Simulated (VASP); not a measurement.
## Workfunction calculation of Mg2Si (part 1 of 2)

- system: Mg2Si (slab, 9 atoms in the cell)
- method: Kohn-Sham DFT of a periodic cell, PBE, VASP PAW PBE potentials, recommended, no spin polarisation (VASP 6.6.1)

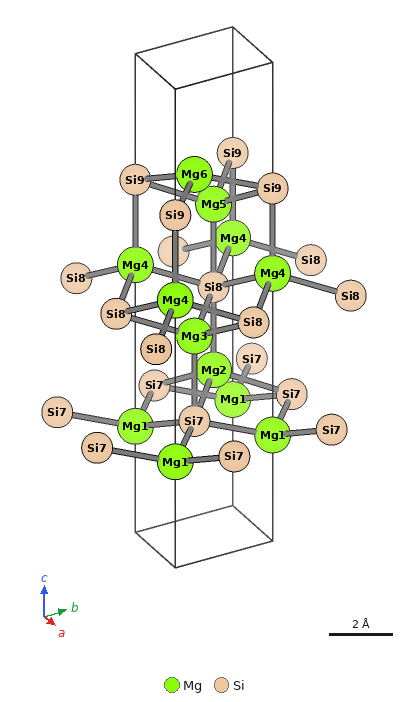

*The input geometry (ball-and-stick view of the cell of the calculation, with the vacuum cut short, seen slightly off an axis; bonded neighbours outside the cell are drawn too; atoms are numbered from 1 in the order of the input).*

Near neighbours in the crystal (not all of them lie inside the picture): Mg has 3 Si at 2.68 Å; Mg has 4 Si at 2.73 to 2.80 Å; Si has 7 Mg at 2.68 to 2.80 Å; Si has 8 Mg at 2.73 to 2.76 Å.

Key numbers:

```csv
quantity,value
outcome,converged
electrons treated,24
free energy,−25.4035 eV
Fermi energy of the self-consistent step,0.095 eV
gap on the k-point mesh,0.62 eV
largest force (length of the vector),0.005 eV/Å
hardware,"2 threads of Intel Xeon @ 2.50GHz (Skylake/Cascade Lake), 96 GiB of memory available, shared host"
wall time,33 s (CPU time 66 s)
peak memory,0.22 GiB
```

INCAR:
```
SYSTEM = Mg2Si
PREC = Accurate
ENCUT = 230
EDIFF = 1E-6
ISMEAR = 0
SIGMA = 0.03
LREAL = .FALSE.
LASPH = .TRUE.
NELM = 60
ALGO = Normal
ISIF = 2
LWAVE = .FALSE.
LCHARG = .TRUE.
LDIPOL = .TRUE.
IDIPOL = 3
DIPOL = 0.5 0.5 0.500
GGA = PE
LVHAR = .TRUE.
LVACPOTAV = .TRUE.
KPAR = 2
```

KPOINTS:
```
regular mesh
0
G
  7 7 1
  0 0 0
```

POSCAR:
```
Mg2Si                                   
1.0
    4.4958697400      0.0000000000      0.0000000000
   -2.2479349200      3.8935374100      0.0000000000
    0.0000000000      0.0000000000     23.1770874200
  Mg              Si            
     6     3
Direct
     0.0000000000000000    0.0000000000000000    0.3101452517675420
     0.3333330000000032    0.6666669999999968    0.3820296435440522
     0.6666669999999968    0.3333330000000032    0.4596614684535938
     0.0000000000000000    0.0000000000000000    0.5403385315464062
     0.3333330000000032    0.6666669999999968    0.6179703564559477
     0.6666669999999968    0.3333330000000032    0.6898547482324577
     0.6666669999999968    0.3333330000000032    0.3387445810168934
     0.3333330000000032    0.6666669999999968    0.5000021700000019
     0.0000000000000000    0.0000000000000000    0.6612554189831064
```

Launched with:
```bash
cat potpaw_PBE.64/Mg/POTCAR potpaw_PBE.64/Si/POTCAR > POTCAR
mpirun -np 2 vasp_std > vasp.out
```

OSZICAR:
```
N       E                     dE             d eps       ncg     rms          rms(c)
DAV:   1     0.522189385645E+02    0.52219E+02   -0.47801E+03   272   0.515E+02
DAV:   2    -0.224696368618E+02   -0.74689E+02   -0.73227E+02   370   0.115E+02
DAV:   3    -0.276819021076E+02   -0.52123E+01   -0.51944E+01   355   0.311E+01
DAV:   4    -0.278241054506E+02   -0.14220E+00   -0.14208E+00   416   0.620E+00
DAV:   5    -0.278289823574E+02   -0.48769E-02   -0.48765E-02   432   0.977E-01    0.694E+00
DAV:   6    -0.257794329270E+02    0.20495E+01   -0.42478E+00   324   0.725E+00    0.401E+00
DAV:   7    -0.254256001781E+02    0.35383E+00   -0.20407E+00   374   0.519E+00    0.157E+00
DAV:   8    -0.254074524834E+02    0.18148E-01   -0.19603E-01   349   0.209E+00    0.335E-01
DAV:   9    -0.254032818542E+02    0.41706E-02   -0.27786E-02   367   0.764E-01    0.226E-01
DAV:  10    -0.254037535709E+02   -0.47172E-03   -0.26994E-03   439   0.243E-01    0.157E-01
DAV:  11    -0.254027538142E+02    0.99976E-03   -0.45268E-03   348   0.263E-01    0.912E-02
DAV:  12    -0.254027855707E+02   -0.31757E-04   -0.26876E-04   384   0.694E-02    0.411E-02
DAV:  13    -0.254027252149E+02    0.60356E-04   -0.58673E-04   290   0.108E-01    0.219E-02
DAV:  14    -0.254028218159E+02   -0.96601E-04   -0.99931E-05   357   0.475E-02    0.189E-02
DAV:  15    -0.254030028859E+02   -0.18107E-03   -0.44109E-05   306   0.299E-02    0.103E-02
DAV:  16    -0.254031044894E+02   -0.10160E-03   -0.66074E-05   305   0.274E-02    0.812E-03
DAV:  17    -0.254032442726E+02   -0.13978E-03   -0.10371E-05   324   0.162E-02    0.330E-03
DAV:  18    -0.254033723605E+02   -0.12809E-03   -0.10019E-05   314   0.117E-02    0.375E-03
DAV:  19    -0.254034424515E+02   -0.70091E-04   -0.82232E-06   263   0.873E-03    0.346E-03
DAV:  20    -0.254034497032E+02   -0.72517E-05   -0.62745E-07   267   0.348E-03    0.126E-03
DAV:  21    -0.254034521849E+02   -0.24817E-05   -0.37612E-07   222   0.245E-03    0.666E-04
DAV:  22    -0.254034529395E+02   -0.75460E-06   -0.12212E-07   214   0.157E-03
   1 F= -.25403453E+02 E0= -.25403453E+02  d E =-.200519E-16
```

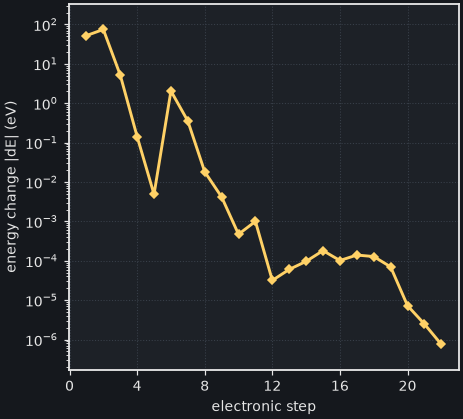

*Convergence of the self-consistent field: energy change |dE| against the electronic step.*

It takes 22 electronic steps. The density is held fixed in the first few steps, and dE rises again when its update begins.

Parts of OUTCAR:
```
SYSTEM = Mg2Si
   PREC = Accurate
   ENCUT = 230
   EDIFF = 1E-6
   ISMEAR = 0
   LREAL = .FALSE.
   LASPH = .TRUE.
   NELM = 60
   ISIF = 2
   GGA = PE

 ion  position               nearest neighbor table
   1  0.000  0.000  0.310-   7 2.68   7 2.68   7 2.68   2 3.08   2 3.08   2 3.08
   2  0.333  0.667  0.382-   8 2.73   7 2.78   7 2.78   7 2.78   1 3.08   1 3.08   1 3.08   3 3.16
                             3 3.16   3 3.16
   3  0.667  0.333  0.460-   8 2.76   8 2.76   8 2.76   7 2.80   2 3.16   2 3.16   2 3.16   4 3.20
                             4 3.20   4 3.20
   4  0.000  0.000  0.540-   8 2.76   8 2.76   8 2.76   9 2.80   5 3.16   5 3.16   5 3.16   3 3.20
                             3 3.20   3 3.20
   5  0.333  0.667  0.618-   8 2.73   9 2.78   9 2.78   9 2.78   6 3.08   6 3.08   6 3.08   4 3.16
                             4 3.16   4 3.16
   6  0.667  0.333  0.690-   9 2.68   9 2.68   9 2.68   5 3.08   5 3.08   5 3.08
   7  0.667  0.333  0.339-   1 2.68   1 2.68   1 2.68   2 2.78   2 2.78   2 2.78   3 2.80
   8  0.333  0.667  0.500-   5 2.73   2 2.73   4 2.76   4 2.76   4 2.76   3 2.76   3 2.76   3 2.76

   9  0.000  0.000  0.661-   6 2.68   6 2.68   6 2.68   5 2.78   5 2.78   5 2.78   4 2.80

  LATTYP: Found a hexagonal cell.
 ALAT       =     4.4958697400
 C/A-ratio  =     5.1551954928

  Lattice vectors:

 A1 = (   4.4958697400,   0.0000000000,   0.0000000000)
 A2 = (  -2.2479349200,   3.8935374100,   0.0000000000)
 A3 = (   0.0000000000,   0.0000000000,  23.1770874200)

Analysis of symmetry for initial positions (statically):
=====================================================================
 Subroutine PRICEL returns:
 Original cell was already a primitive cell.

 Routine SETGRP: Setting up the symmetry group for a
 hexagonal supercell.

 Subroutine GETGRP returns: Found 12 space group operations
 (whereof  6 operations were pure point group operations)
 out of a pool of 24 trial point group operations.

The static configuration has the point symmetry C_3v.
 The point group associated with its full space group is D_3d.

Analysis of symmetry for dynamics (positions and initial velocities):
=====================================================================
 Subroutine PRICEL returns:
 Original cell was already a primitive cell.

 Routine SETGRP: Setting up the symmetry group for a
 hexagonal supercell.

 Subroutine GETGRP returns: Found 12 space group operations
 (whereof  6 operations were pure point group operations)
 out of a pool of 24 trial point group operations.

The dynamic configuration has the point symmetry C_3v.
 The point group associated with its full space group is D_3d.

 Subroutine INISYM returns: Found 12 space group operations
 (whereof  6 operations are pure point group operations),
 and found     1 'primitive' translations

----------------------------------------------------------------------------------------

                                     Primitive cell

  volume of cell :     405.7111

  direct lattice vectors                    reciprocal lattice vectors
     4.495869740  0.000000000  0.000000000     0.222426373  0.128417929  0.000000000
    -2.247934920  3.893537410  0.000000000     0.000000000  0.256835853  0.000000000
     0.000000000  0.000000000 23.177087420     0.000000000  0.000000000  0.043146060

  length of vectors
     4.495869740  4.495869768 23.177087420     0.256835854  0.256835853  0.043146060

  position of ions in fractional coordinates (direct lattice)
     0.000000000  0.000000000  0.310145252
     0.333333000  0.666667000  0.382029644
     0.666667000  0.333333000  0.459661468
     0.000000000  0.000000000  0.540338532
     0.333333000  0.666667000  0.617970356
     0.666667000  0.333333000  0.689854748
     0.666667000  0.333333000  0.338744581
     0.333333000  0.666667000  0.500002170
     0.000000000  0.000000000  0.661255419

  ion indices of the primitive-cell ions
   primitive index   ion index
                 1           1
                 2           2
                 3           3
                 4           4
                 5           5
                 6           6
                 7           7
                 8           8
                 9           9

----------------------------------------------------------------------------------------

 KPOINTS: regular mesh

Automatic generation of k-mesh.
 Grid dimensions read from file:
 generate k-points for:    7    7    1

 Generating k-lattice:

  Cartesian coordinates                     Fractional coordinates (reciprocal lattice)
     0.031775196  0.018345418  0.000000000     0.142857143  0.000000000  0.000000000
     0.000000000  0.036690836  0.000000000     0.000000000  0.142857143  0.000000000
     0.000000000  0.000000000  0.043146060     0.000000000  0.000000000  1.000000000

  Length of vectors
     0.036690836  0.036690836  0.043146060

  Shift w.r.t. Gamma in fractional coordinates (k-lattice)
     0.000000000  0.000000000  0.000000000

 Subroutine IBZKPT returns following result:
 ===========================================

 Found      8 irreducible k-points:

 Following reciprocal coordinates:
            Coordinates               Weight
  0.000000  0.000000  0.000000      1.000000
  0.142857 -0.000000  0.000000      6.000000
  0.285714  0.000000  0.000000      6.000000
  0.428571  0.000000  0.000000      6.000000
  0.142857  0.142857  0.000000      6.000000
  0.285714  0.142857  0.000000     12.000000
  0.428571  0.142857  0.000000      6.000000
  0.285714  0.285714  0.000000      6.000000
```
